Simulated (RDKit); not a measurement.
# C2H2ClNS (SMILES [H]/N=C(/Cl)C=S) at MMFF94

Wanted: a structure relaxation of C2H2ClNS. 

Program for the calculation: RDKit 2026.09.1.

### Step 1. Starting point

C2H2ClNS: 7 atoms, total charge 0, spin state singlet. SMILES: `[H]/N=C(/Cl)C=S`. The coordinates come from a GFN2-xTB relaxation. This is one conformer, not always the lowest. The run starts from this shape.

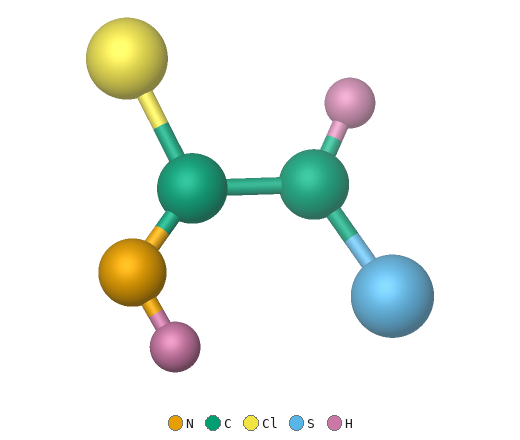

Viewed from a chosen angle; nitrogen amber, carbon teal, chlorine yellow, sulfur blue, hydrogen pink.

### Step 2. A structure relaxation at MMFF94

The input, mol.xyz:

```xyz
7

N     -0.485850     0.119260     1.451510
C      0.189230    -0.321780     0.488830
Cl     1.331580    -1.575240     0.807930
C      0.147190     0.090200    -0.915560
S     -0.870180     1.233650    -1.444000
H     -1.142630     0.857610     1.209030
H      0.830660    -0.403710    -1.597750
```

The input, run.py:

```python
# MMFF94 minimise with RDKit
import json
import numpy as np
from rdkit import Chem
from rdkit.Chem import AllChem
from rdkit.Chem import rdDetermineBonds

mol = Chem.MolFromXYZFile("mol.xyz")
rdDetermineBonds.DetermineBonds(mol, charge=0)
print("perceived SMILES:", Chem.MolToSmiles(Chem.RemoveHs(mol)))
symbols = [a.GetSymbol() for a in mol.GetAtoms()]
start = mol.GetConformer().GetPositions().copy()

props = AllChem.MMFFGetMoleculeProperties(mol, mmffVariant="MMFF94")
ff = AllChem.MMFFGetMoleculeForceField(mol, props)
e0 = ff.CalcEnergy()
print(f"start   E = {e0:.5f} kcal/mol")
path, flag, n = [], 1, 0
while flag and n < 2000:
    flag = ff.Minimize(maxIts=50, forceTol=0.0001)
    n += 50
    path.append((n, ff.CalcEnergy(), mol.GetConformer().GetPositions().tolist()))
    print(f"{n:5d}   E = {path[-1][1]:.5f} kcal/mol")
print("converged" if flag == 0 else "iteration limit reached")
final = mol.GetConformer().GetPositions()
for a, p in zip(symbols, final):
    print(f"{a:<2} {p[0]:11.5f} {p[1]:11.5f} {p[2]:11.5f}")
print(f"energy gained {e0 - path[-1][1]:.4f} kcal/mol")
json.dump(dict(symbols=symbols, start=start.tolist(), start_energy=e0, energy=path[-1][1], final=final.tolist(), path=path, success=flag == 0), open("results.json", "w"))
```

Run with:

```console
$ python run.py
```

Log:

```text
perceived SMILES: [H]/N=C(/Cl)C=S
start   E = 26.16685 kcal/mol
   50   E = 22.63351 kcal/mol
converged
N     -0.50384     0.12945     1.46304
C      0.21710    -0.35146     0.50569
Cl     1.34686    -1.58339     0.84336
C      0.15142     0.08750    -0.92540
S     -0.92474     1.28800    -1.35054
H     -1.12383     0.85708     1.07956
H      0.83704    -0.42719    -1.61572
energy gained 3.5333 kcal/mol
```

Wall time 0.28 s (1 thread of Arm Neoverse N1, shared host).

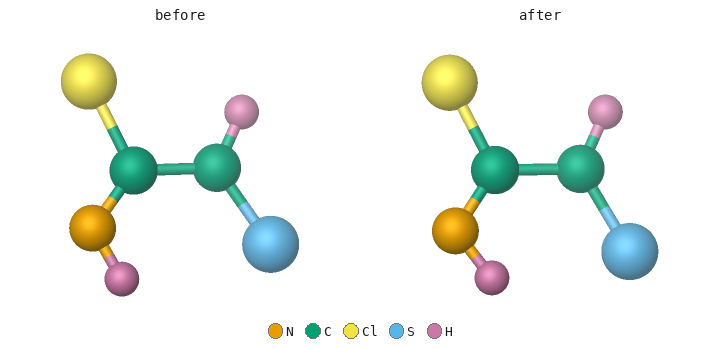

Before and after, at one scale.

After the run. Bond lengths: N1–C2 1.291 Å, C2–Cl3 1.705 Å, C2–C4 1.498 Å, C4–S5 1.667 Å, N1–H6 1.030 Å, C4–H7 1.101 Å. Angles: N1–C2–Cl3 119.5°, N1–C2–C4 125.1°, Cl3–C2–C4 115.5°, C2–C4–S5 118.9°, C2–N1–H6 108.9°, C2–C4–H7 115.8°, S5–C4–H7 125.4°. A long bond or contact: N1–S5 3.072 Å.

### Step 3. Summary of results

At MMFF94:

| quantity | value |
| --- | --- |
| steric energy (arbitrary zero) | 0.03607 Eh |

**Reading.** At the final geometry: Bond lengths: N1–C2 1.291 Å, C2–Cl3 1.705 Å, C2–C4 1.498 Å, C4–S5 1.667 Å, N1–H6 1.030 Å, C4–H7 1.101 Å. Angles: N1–C2–Cl3 119.5°, N1–C2–C4 125.1°, Cl3–C2–C4 115.5°, C2–C4–S5 118.9°, C2–N1–H6 108.9°, C2–C4–H7 115.8°, S5–C4–H7 125.4°. A long bond or contact: N1–S5 3.072 Å.
